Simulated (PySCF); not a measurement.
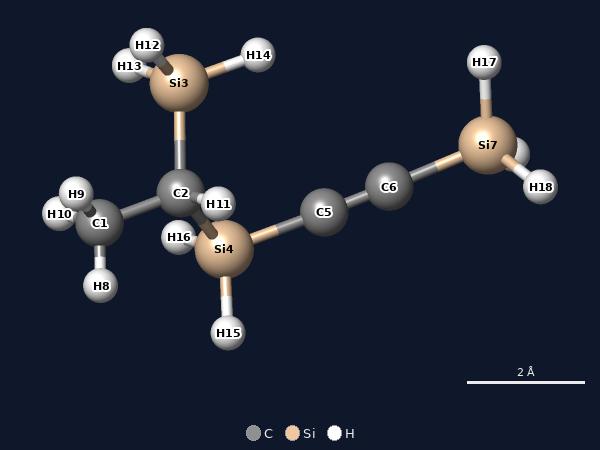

The structure as given in the input (ball-and-stick view, seen at a tilt; atoms are numbered from 1 in the order of the input).

**C₄H₁₂Si₃: a changed input and its effect**

System: C₄H₁₂Si₃, SMILES C[C@H]([SiH3])[SiH2]C#C[SiH3].
Method of run 1: GIAO PBE0/pcSseg-1 NMR shielding, non-relativistic, gas phase (PySCF 2.14.0).

The geometry comes from this level: GFN2-xTB. Text and figures count atoms from 1; the logs count them from 0 in places.

The input, run 1:
```
{"job": {"kind": "nmr", "xc": "PBE0", "basis": "pcSseg-1"}, "charge": 0, "multiplicity": 1}
C     -2.909962    -0.789135     0.168343
C     -1.500741    -0.219551     0.332400
Si    -1.370350     1.512434    -0.452246
Si    -0.189119    -1.442266    -0.324452
C      1.470138    -0.702123     0.023088
C      2.534723    -0.180738     0.271333
Si     4.140936     0.651055     0.650741
H     -3.004446    -1.758709     0.657491
H     -3.654436    -0.121745     0.601929
H     -3.153358    -0.920009    -0.884845
H     -1.313502    -0.100519     1.405799
H     -2.391224     2.385915     0.139290
H     -1.619185     1.413268    -1.893298
H     -0.042433     2.074112    -0.210514
H     -0.292847    -2.730698     0.378813
H     -0.338882    -1.648315    -1.771440
H      3.943803     2.099177     0.534216
H      4.535879     0.297153     2.017540
H      5.145204     0.189943    -0.311765
```

The first line tells a small driver script what to run in PySCF; the rest is the geometry in Å.

Command:
```bash
OMP_NUM_THREADS=1 python <driver script> task.json out
```

Hardware: 1 CPU thread, shared host.

Output (run 1):
```
coarse grid: 16656 points
cycle   1  E = -1027.3503615162  dE =  2.447e-01  |g| = 4.597e-01  |ddm| = 3.909e+00
cycle   2  E = -1027.3343428339  dE =  1.602e-02  |g| = 5.097e-01  |ddm| = 1.025e+00
cycle   3  E = -1027.4047745846  dE = -7.043e-02  |g| = 5.619e-02  |ddm| = 5.640e-01
cycle   4  E = -1027.4052138734  dE = -4.393e-04  |g| = 4.054e-02  |ddm| = 8.146e-02
cycle   5  E = -1027.4055887584  dE = -3.749e-04  |g| = 1.505e-02  |ddm| = 3.903e-02
cycle   6  E = -1027.4056423167  dE = -5.356e-05  |g| = 3.950e-03  |ddm| = 1.322e-02
cycle   7  E = -1027.4056464517  dE = -4.135e-06  |g| = 3.225e-04  |ddm| = 3.745e-03
final grid: 145080 points
cycle   8  E = -1027.4472679472  dE = -2.251e-05  |g| = 6.200e-03  |ddm| = 2.504e-02
cycle   9  E = -1027.4472624256  dE =  5.522e-06  |g| = 7.631e-03  |ddm| = 1.302e-02
cycle  10  E = -1027.4472779583  dE = -1.553e-05  |g| = 7.554e-04  |ddm| = 7.257e-03
cycle  11  E = -1027.4472780697  dE = -1.114e-07  |g| = 3.690e-04  |ddm| = 9.203e-04
cycle  12  E = -1027.4472780994  dE = -2.970e-08  |g| = 1.449e-04  |ddm| = 3.306e-04
cycle  13  E = -1027.4472781048  dE = -5.343e-09  |g| = 2.455e-05  |ddm| = 1.235e-04
cycle  14  E = -1027.4472781049  dE = -1.387e-10  |g| = 3.826e-06  |ddm| = 2.900e-05
converged SCF energy = -1027.4472781049

GIAO shielding tensors (ppm)
atom      isotropic    diamagn.    paramagn.     s11        s22        s33       span
  0 C      172.628     244.621     -71.994    162.521    165.676    189.685     27.164
  1 C      185.056     257.787     -72.730    172.023    185.819    197.327     25.305
  2 Si     413.093     882.369    -469.276    377.063    390.783    471.432     94.369
  3 Si     410.325     883.289    -472.964    376.953    392.771    461.251     84.297
  4 C       67.964     265.509    -197.545    -34.585    -25.503    263.980    298.565
  5 C       72.292     265.653    -193.361    -21.285    -17.925    256.085    277.370
  6 Si     448.876     882.280    -433.404    442.325    442.633    461.669     19.344
  7 H       30.314      28.481       1.833     24.874     28.283     37.785     12.911
  8 H       30.239      28.245       1.994     25.020     27.980     37.718     12.698
  9 H       30.802      29.044       1.758     26.644     28.641     37.121     10.477
 10 H       31.202      35.166      -3.964     26.692     29.402     37.513     10.821
 11 H       27.772      30.796      -3.024     24.386     25.525     33.404      9.018
 12 H       27.965      31.119      -3.154     25.045     26.008     32.841      7.796
 13 H       27.368      32.226      -4.858     22.885     27.096     32.123      9.238
 14 H       27.194      30.010      -2.817     23.396     25.793     32.392      8.996
 15 H       27.439      30.665      -3.226     24.347     25.939     32.030      7.683
 16 H       27.444      29.816      -2.372     23.782     26.473     32.078      8.296
 17 H       27.497      28.681      -1.184     23.984     25.937     32.570      8.586
 18 H       27.496      28.137      -0.640     23.962     25.830     32.697      8.734
```

The input of run 2 differs as follows (lines with − go, lines with + come):
```diff
+"pop": true
+"grid": 1
+"scf": {"level_shift": 0.3}
```

How does run 2 compare with run 1?

The energy of run 2 is 0.04 kcal/mol higher, the joint effect of these numerical settings. No shielding changes by as much as 0.05 ppm. The SCF takes 13 iterations against 14.

Output (run 2):
```
final grid: 69624 points
cycle   1  E = -1027.3963201406  dE =  2.411e-01  |g| = 3.902e-01  |ddm| = 3.838e+00
cycle   2  E = -1027.4399016386  dE = -4.358e-02  |g| = 1.665e-01  |ddm| = 5.981e-01
cycle   3  E = -1027.4467053326  dE = -6.804e-03  |g| = 2.910e-02  |ddm| = 2.237e-01
cycle   4  E = -1027.4471307978  dE = -4.255e-04  |g| = 1.227e-02  |ddm| = 7.346e-02
cycle   5  E = -1027.4471996692  dE = -6.887e-05  |g| = 5.797e-03  |ddm| = 2.945e-02
cycle   6  E = -1027.4472143694  dE = -1.470e-05  |g| = 1.885e-03  |ddm| = 1.251e-02
cycle   7  E = -1027.4472166140  dE = -2.245e-06  |g| = 1.078e-03  |ddm| = 5.405e-03
cycle   8  E = -1027.4472172418  dE = -6.278e-07  |g| = 3.437e-04  |ddm| = 2.387e-03
cycle   9  E = -1027.4472173510  dE = -1.092e-07  |g| = 1.445e-04  |ddm| = 1.051e-03
cycle  10  E = -1027.4472173734  dE = -2.243e-08  |g| = 6.345e-05  |ddm| = 4.555e-04
cycle  11  E = -1027.4472173783  dE = -4.861e-09  |g| = 3.140e-05  |ddm| = 2.028e-04
cycle  12  E = -1027.4472173794  dE = -1.161e-09  |g| = 1.623e-05  |ddm| = 9.282e-05
cycle  13  E = -1027.4472173797  dE = -2.944e-10  |g| = 8.135e-06  |ddm| = 4.363e-05
level shift removed, Fock matrix diagonalised once more
converged SCF energy = -1027.4472173797

GIAO shielding tensors (ppm)
atom      isotropic    diamagn.    paramagn.     s11        s22        s33       span
  0 C      172.626     244.622     -71.996    162.518    165.678    189.683     27.165
  1 C      185.062     257.789     -72.727    172.026    185.821    197.339     25.313
  2 Si     413.098     882.369    -469.271    377.090    390.752    471.451     94.361
  3 Si     410.301     883.290    -472.988    376.917    392.768    461.220     84.303
  4 C       67.962     265.503    -197.541    -34.591    -25.502    263.980    298.571
  5 C       72.290     265.648    -193.358    -21.284    -17.931    256.086    277.370
  6 Si     448.875     882.280    -433.405    442.328    442.629    461.669     19.341
  7 H       30.314      28.481       1.833     24.874     28.284     37.784     12.911
  8 H       30.239      28.245       1.994     25.019     27.980     37.718     12.699
  9 H       30.802      29.045       1.757     26.644     28.641     37.121     10.477
 10 H       31.202      35.167      -3.965     26.692     29.402     37.512     10.821
 11 H       27.771      30.795      -3.024     24.385     25.525     33.404      9.018
 12 H       27.965      31.119      -3.154     25.046     26.009     32.841      7.796
 13 H       27.368      32.226      -4.858     22.886     27.096     32.123      9.237
 14 H       27.194      30.011      -2.817     23.397     25.793     32.392      8.996
 15 H       27.438      30.666      -3.227     24.347     25.939     32.030      7.683
 16 H       27.444      29.816      -2.371     23.782     26.473     32.078      8.296
 17 H       27.497      28.682      -1.185     23.984     25.937     32.570      8.586
 18 H       27.497      28.137      -0.640     23.962     25.831     32.697      8.734
```

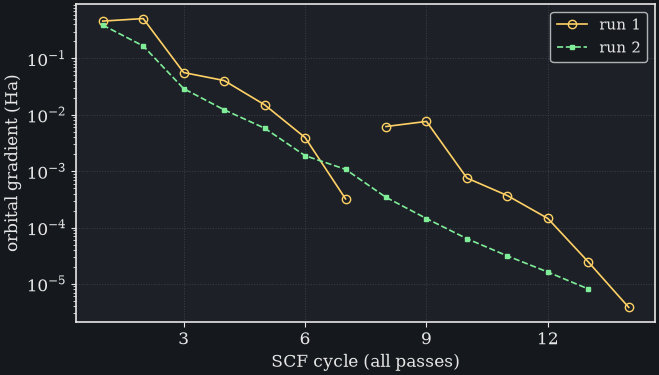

Convergence of the two runs: orbital gradient against the SCF cycle. A break in a curve parts two SCF passes (coarse and final grid). Run 1 takes 14 cycles in all, and run 2 takes 13.

The two runs side by side:

| quantity | run 1 | run 2 |
| --- | --- | --- |
| outcome | converged | converged |
| total energy (hartree) | −1027.447278 | −1027.447217 |
| HOMO (eV) | −7.89 | −7.89 |
| LUMO (eV) | −0.47 | −0.47 |
| dipole moment (D) | 0.66 | 0.66 |
| shielding of C1 (ppm) | 172.6 | 172.6 |
| shielding of C2 (ppm) | 185.1 | 185.1 |
| shielding of Si3 (ppm) | 413.1 | 413.1 |
| shielding of Si4 (ppm) | 410.3 | 410.3 |
| shielding of C5 (ppm) | 68.0 | 68.0 |
| shielding of C6 (ppm) | 72.3 | 72.3 |
| shielding of H12 (ppm) | 27.8 | 27.8 |
| SCF iterations | 14 | 13 |
| basis functions | 200 | 200 |
| wall time (shared host) | 33 s | 26 s |

Hardware used for the timed runs behind this: one thread of Arm Neoverse V1. The machines were shared with other jobs.
